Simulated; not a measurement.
## Single-point calculation of ScBe2

System: ScBe2 (Fm-3m, 3 atoms in the cell).
Method: DFT, r2SCAN, plane waves, PAW.

The structure was made by swapping elements on the sites of another compound; it need not be a known phase. The run did not end well. Figures and captions count atoms from 1; the log counts them from 0 in places.

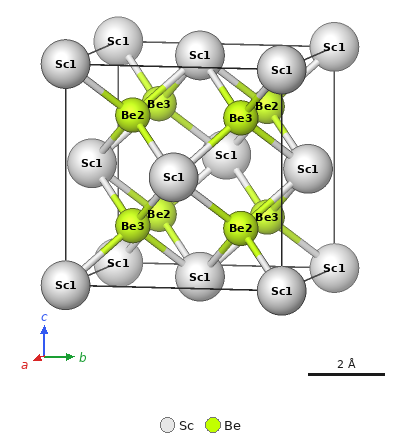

Fig. 1: The input geometry (ball-and-stick view of the cell 4 times as large as that of the calculation, set on its symmetry axes, seen slightly off an axis; atoms are numbered from 1 in the order of the input).

**The input**
```yaml
crystal:
  lattice:
    - [0.0, 2.9631537849, 2.9631537849]
    - [2.9631537849, 0.0, 2.9631537849]
    - [2.9631537849, 2.9631537849, 0.0]
  atoms:
    - { symbol: Sc, position: [0.0, 0.0, 0.0], spin: -1.0 }
    - { symbol: Be, position: [0.25, 0.25, 0.25], spin: -2.0 }
    - { symbol: Be, position: [0.75, 0.75, 0.75], spin: -1.0 }
basis:
  ecutwfc: "550 eV"
kpoints:
  mp_grid: { grid: [14, 14, 14] }
hamiltonian:
  xc: r2scan
scf:
  occupations: { method: gaussian, width: 0.1 }
  lower_state_search: full
output:
  forces: true
  eigenvalues: true
  stress: true
magnetization:
  spin_polarized: true
```

Run as:
```bash
dft run input.yaml --threads 1 --pin off --max-ram 2560MiB --backend cpu --events-out ev --progress --plain --runs-dir out
```

**Log**
```
the run goes by scf.lower_state_search full: where its kind and settings allow, a search for a lower-energy state can add stability tests and further SCF calculations, which can take many times as long as the SCF (see the manual's entry of the key); standard usually adds fewer, off none
Engine: dft, x86_64-unknown-linux-gnu
Pseudopotentials: kind: paw
Pseudopotential: Sc, paw, valence charge 11, recommended cutoff 500 eV (meta_gga), Sc.paw
Pseudopotential: Be, paw, valence charge 2, recommended cutoff 500 eV (meta_gga), Be.paw
Functional definition: r2SCAN
  parameter k0 = 0.174
  parameter k1 = 0.065
  parameter a1 = 4.9479
  exchange = r2scan_x(k0 = k0, k1 = k1, a1 = a1)
  correlation = r2scan_c
Crystal: 3 atoms, lattice volume = 52.035 Å³
Basis set: ecut = 550 eV, 1471 PW (Γ), exchange–correlation on 144×144×144 points (64 copies of the dense FFT grid, shifted against one another)
Bands: 14, of which v1, the nominal top of the filled ones, is band 8 counted from 1 (7 counted from 0)
Symmetry: 24 space group operations
Space group: F-43m (ITA 216), of the structure as read, at distance tolerance 3.7e-5 Å
Magnetic group: BNS 216.74 (UNI 1576), of the structure as read, at distance tolerance 3.7e-5 Å
k-points: 104 of 2744 (time reversal used)
Non-local potential: Sc, projectors of the file, l = 0: 3, l = 1: 2, l = 2: 3, l = 3: 1
Non-local potential: Be, projectors of the file, l = 0: 2, l = 1: 2, l = 2: 1
PAW form: soft (Blöchl's): semilocal exchange-correlation on the pseudo side does not see the compensation charge
PAW frozen core: Sc, regenerated for the run's functional (the file was generated under x = pbe(κ = 0.804, μ = 0.2195149727645171), c = pbe(β = 0.06672455060314922))
PAW frozen core: Be, regenerated for the run's functional (the file was generated under x = pbe(κ = 0.804, μ = 0.2195149727645171), c = pbe(β = 0.06672455060314922))
PAW one-centre angular grid: Sc, 590 points (default); XC on 160 Gauss nodes
PAW one-centre angular grid: Be, 302 points (default); XC on 255 of its mesh's 2635 points in the sphere
Initial density: superposition of atomic densities (chi_scale 0.1, normalization cell)
Starting moments: Σ|m| = 4 μB on 3 of 3 sites
Initial wavefunctions: pseudopotential atomic-orbital guess
Functional: x = r2scan, c = r2scan; τ floored in thin density (d = 2e-4 eV/Å³)
iter 1 solved again at ethr=2.28e-3 eV; its pass at ethr=3.10e-3 eV (dr2=3.41e-1 eV) is discarded
SCF iter   1: F=-2323.483874 eV  HF=-2322.972334 eV  |F-HF|=5.12e-1  |Δ(HF+E_count)|=         —  Δρ=2.81e-2 (↑1.86e-2 ↓2.81e-2)  dr2=3.82e-1  dr2_τ=1.23e-2  dr2_m=2.09e-1  M=-2.204 μB ∫|m|=2.204 μB  β_m=0.69  ethr=2.28e-3  ⟨swp⟩=1.9  Hψ=23004  notcnv=0
Mixer restart at iter 1: flushing history
preconditioner: auto → Kerker (q_TF=auto, 2.217 Å⁻¹)  [metal: Δε(μ)=0.012 eV  Ē_g=6.121 eV  σ=0.100 eV  W_gap=0.07  n_scr=14 (ndim 8)  ℏωp=13.6 eV  f_vac=0.000  D(μ)=1.57/eV (n_scr^D=14)]
spin=Collinear: Kerker preconditioning applied to the charge; magnetization (m = ρ↑ − ρ↓) channel mixes plain (no charge-response kernel on spin).
SCF iter   2: F=-2323.936062 eV  HF=-2323.668124 eV  |F-HF|=2.68e-1  |Δ(HF+E_count)|=   6.96e-1  Δρ=1.47e-2 (↑1.25e-2 ↓1.47e-2)  dr2=1.80e-1  dr2_τ=6.95e-4  dr2_m=6.13e-2  M=-1.717 μB ∫|m|=1.719 μB  β_m=1.00  ethr=2.28e-3  ⟨swp⟩=2.5  Hψ=5215  notcnv=0  defer=9  κ⁻¹=1.0e0(r=1)
SCF iter   3: F=-2324.222958 eV  HF=-2324.159464 eV  |F-HF|=6.35e-2  |Δ(HF+E_count)|=         —  Δρ=6.19e-3 (↑6.19e-3 ↓5.15e-3)  dr2=3.09e-2  dr2_τ=6.70e-4  dr2_m=8.95e-3  M=-0.934 μB ∫|m|=0.940 μB  β_m=1.00  ethr=1.20e-3  ⟨swp⟩=2.6  Hψ=5373  notcnv=0  defer=33
Mixer restart at iter 3: flushing history
SCF iter   4: F=-2324.254123 eV  HF=-2324.212083 eV  |F-HF|=4.20e-2  |Δ(HF+E_count)|=   5.26e-2  Δρ=4.50e-3 (↑4.50e-3 ↓3.14e-3)  dr2=1.81e-2  dr2_τ=2.33e-4  dr2_m=2.93e-3  M=-0.741 μB ∫|m|=0.744 μB  β_m=1.00  ethr=2.06e-4  ⟨swp⟩=1.6  Hψ=4933  notcnv=0  defer=64  κ⁻¹=1.0e0(r=1)
SCF iter   5: F=-2324.281801 eV  HF=-2324.270947 eV  |F-HF|=1.09e-2  |Δ(HF+E_count)|=   5.89e-2  Δρ=2.67e-3 (↑2.67e-3 ↓1.72e-3)  dr2=7.08e-3  dr2_τ=7.31e-5  dr2_m=8.65e-4  M=-0.366 μB ∫|m|=0.367 μB  β_m=0.90  ethr=1.21e-4  ⟨swp⟩=2.5  Hψ=5321  notcnv=0  defer=180  κ⁻¹=6.8e-2(r=2)
SCF iter   6: F=-2324.287283 eV  HF=-2324.286460 eV  |F-HF|=8.22e-4  |Δ(HF+E_count)|=   1.55e-2  Δρ=1.67e-3 (↑1.67e-3 ↓9.90e-4)  dr2=3.94e-3  dr2_τ=1.81e-5  dr2_m=3.00e-4  M=-0.160 μB ∫|m|=0.160 μB  β_m=1.00  ethr=4.72e-5  ⟨swp⟩=2.0  Hψ=4382  notcnv=0  defer=181  κ⁻¹=2.3e-2(r=3)
SCF iter   7: F=-2324.289067 eV  HF=-2324.288548 eV  |F-HF|=5.19e-4  |Δ(HF+E_count)|=   2.09e-3  Δρ=5.94e-4 (↑5.94e-4 ↓4.68e-4)  dr2=5.42e-4  dr2_τ=5.66e-6  dr2_m=3.03e-5  M=0.037 μB ∫|m|=0.037 μB  β_m=1.00  ethr=2.63e-5  ⟨swp⟩=2.5  Hψ=5491  notcnv=0  defer=205  κ⁻¹=1.0e-3(r=4)
SCF iter   8: F=-2324.289102 eV  HF=-2324.288689 eV  |F-HF|=4.13e-4  |Δ(HF+E_count)|=   1.41e-4  Δρ=4.00e-4 (↑4.00e-4 ↓3.69e-4)  dr2=2.58e-4  dr2_τ=3.92e-6  dr2_m=1.04e-5  M=0.043 μB ∫|m|=0.043 μB  β_m=1.00  ethr=3.61e-6  ⟨swp⟩=2.1  Hψ=3595  notcnv=0  defer=206  κ⁻¹=1.0e-3(r=5)
SCF iter   9: F=-2324.289190 eV  HF=-2324.289155 eV  |F-HF|=3.47e-5  |Δ(HF+E_count)|=   4.66e-4  Δρ=2.00e-4 (↑1.82e-4 ↓2.00e-4)  dr2=2.96e-5  dr2_τ=6.00e-7  dr2_m=8.41e-6  M=0.025 μB ∫|m|=0.025 μB  β_m=1.00  ethr=1.72e-6  ⟨swp⟩=2.5  Hψ=4416  notcnv=0  defer=203  κ⁻¹=2.3e-4(r=6)
SCF iter  10: F=-2324.289231 eV  HF=-2324.289231 eV  |F-HF|=2.27e-7  |Δ(HF+E_count)|=   7.63e-5  Δρ=1.25e-4 (↑1.13e-4 ↓1.25e-4)  dr2=8.86e-6  dr2_τ=3.11e-7  dr2_m=3.75e-6  M=0.013 μB ∫|m|=0.013 μB  β_m=1.00  ethr=1.98e-7  ⟨swp⟩=2.0  Hψ=4418  notcnv=0  defer=203  κ⁻¹=8.6e-5(r=7)
SCF iter  11: F=-2324.289242 eV  HF=-2324.289241 eV  |F-HF|=1.72e-6  |Δ(HF+E_count)|=   9.41e-6  Δρ=4.52e-5 (↑3.89e-5 ↓4.52e-5)  dr2=1.50e-6  dr2_τ=3.08e-8  dr2_m=1.99e-7  M=0.003 μB ∫|m|=0.003 μB  β_m=1.00  ethr=5.91e-8  ⟨swp⟩=2.9  Hψ=4550  notcnv=0  defer=203  κ⁻¹=3.2e-5(r=8)
SCF iter  12: F=-2324.289243 eV  HF=-2324.289242 eV  |F-HF|=1.20e-6  |Δ(HF+E_count)|=   1.03e-6  Δρ=1.89e-5 (↑1.72e-5 ↓1.89e-5)  dr2=1.97e-7  dr2_τ=7.83e-9  dr2_m=9.42e-8  M=-0.002 μB ∫|m|=0.002 μB  β_m=1.00  ethr=1.00e-8  ⟨swp⟩=2.0  Hψ=4434  notcnv=0  defer=203  κ⁻¹=1.1e-5(r=8)
SCF iter  13: F=-2324.289243 eV  HF=-2324.289243 eV  |F-HF|=2.21e-7  |Δ(HF+E_count)|=   1.40e-6  Δρ=9.68e-6 (↑9.62e-6 ↓9.68e-6)  dr2=4.05e-8  dr2_τ=1.97e-9  dr2_m=2.86e-8  M=-0.002 μB ∫|m|=0.002 μB  β_m=1.00  ethr=1.32e-9  ⟨swp⟩=2.9  Hψ=4714  notcnv=0  defer=203  κ⁻¹=6.3e-6(r=8)
SCF iter  14: F=-2324.289243 eV  HF=-2324.289243 eV  |F-HF|=6.60e-9  |Δ(HF+E_count)|=   3.22e-7  Δρ=4.63e-6 (↑4.62e-6 ↓4.63e-6)  dr2=7.93e-9  dr2_τ=3.71e-10  dr2_m=7.28e-9  M=-0.001 μB ∫|m|=0.001 μB  β_m=0.90  ethr=2.70e-10  ⟨swp⟩=2.0  Hψ=4455  notcnv=0  defer=203  κ⁻¹=1.5e-6(r=8)
SCF iter  15: F=-2324.289243 eV  HF=-2324.289243 eV  |F-HF|=3.02e-9  |Δ(HF+E_count)|=   3.05e-8  Δρ=2.03e-6 (↑1.64e-6 ↓2.03e-6)  dr2=1.87e-9  dr2_τ=3.73e-11  dr2_m=1.06e-9  M=-0.000 μB ∫|m|=0.000 μB  β_m=1.00  ethr=5.29e-11  ⟨swp⟩=2.0  Hψ=4455  notcnv=0  defer=203  κ⁻¹=4.9e-6(r=8)
SCF iter  16: F=-2324.289243 eV  HF=-2324.289243 eV  |F-HF|=2.72e-9  |Δ(HF+E_count)|=   5.92e-9  Δρ=6.65e-7 (↑6.65e-7 ↓6.58e-7)  dr2=4.10e-10  dr2_τ=1.43e-11  dr2_m=9.39e-11  M=0.000 μB ∫|m|=0.000 μB  β_m=1.00  ethr=1.24e-11  ⟨swp⟩=2.6  Hψ=4757  notcnv=0  defer=203  κ⁻¹=1.1e-6(r=8)
SCF iter  17: F=-2324.289243 eV  HF=-2324.289243 eV  |F-HF|=1.01e-9  |Δ(HF+E_count)|=   2.53e-9  Δρ=7.40e-7 (↑7.40e-7 ↓4.64e-7)  dr2=3.00e-10  dr2_τ=9.44e-12  dr2_m=1.21e-10  M=0.000 μB ∫|m|=0.000 μB  β_m=1.00  ethr=2.73e-12  ⟨swp⟩=5.0  Hψ=11936  notcnv=0  κ⁻¹=1.8e-6(r=8)
SCF iter  18: F=-2324.289243 eV  HF=-2324.289243 eV  |F-HF|=8.14e-11  |Δ(HF+E_count)|=   1.21e-9  Δρ=1.72e-7 (↑1.72e-7 ↓1.12e-7)  dr2=1.87e-11  dr2_τ=2.34e-13  dr2_m=5.53e-12  M=0.000 μB ∫|m|=0.000 μB  ethr=2.00e-12  ⟨swp⟩=2.0  Hψ=5334  notcnv=0
SCF 1 converged in 18 iterations: F = -2324.289243 eV  dr2 = 1.87e-11
  greatest PAW one-centre occupation: 0.998 electrons in one spin orbital (limit 2), on the Sc atom at site 0 (counted from 0), in its partial waves of l = 0
```

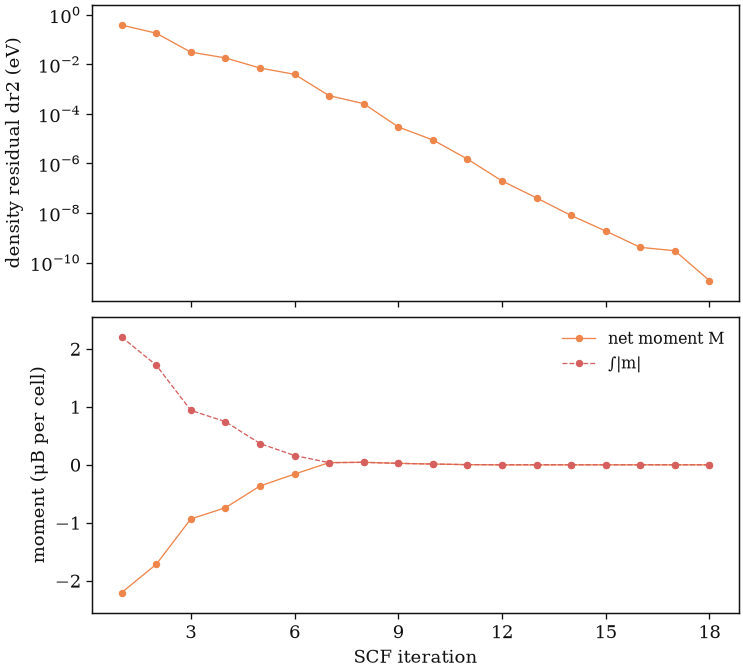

Fig. 2: Convergence of the self-consistent field: density residual dr2 and magnetic moment against the SCF iteration. The run ended after 18 iterations. The net moment goes from −2.2 to 0.0 μB per cell, and ∫|m| falls to zero.

```
Symmetry: 1 space group operations
k-points: 1376 of 2744 (time reversal used)
Initial density: read from a saved state, or passed on in memory by an earlier SCF of this step, an earlier step, the calling program or the single point that the run made first
Starting moments: Σ|m| = 4 μB on 3 of 3 sites; this step starts from the density that it was given
```

**What the run reported**

- outcome: stopped at the time limit
- space group (tolerance 0.01 Å): Fm-3m (225)
- hardware: 1 thread of Intel Xeon (Granite Rapids), 192 GiB of memory available, shared host
- wall time: 55 s
- peak memory: 1.7 GiB

Settings chosen away from the usual ones: basis.ecutwfc set to 550 eV (from 500); scf.lower_state_search set to full; magnetization set to {"spin_polarized": true}. The run was cut off by its time limit, so the output is incomplete.
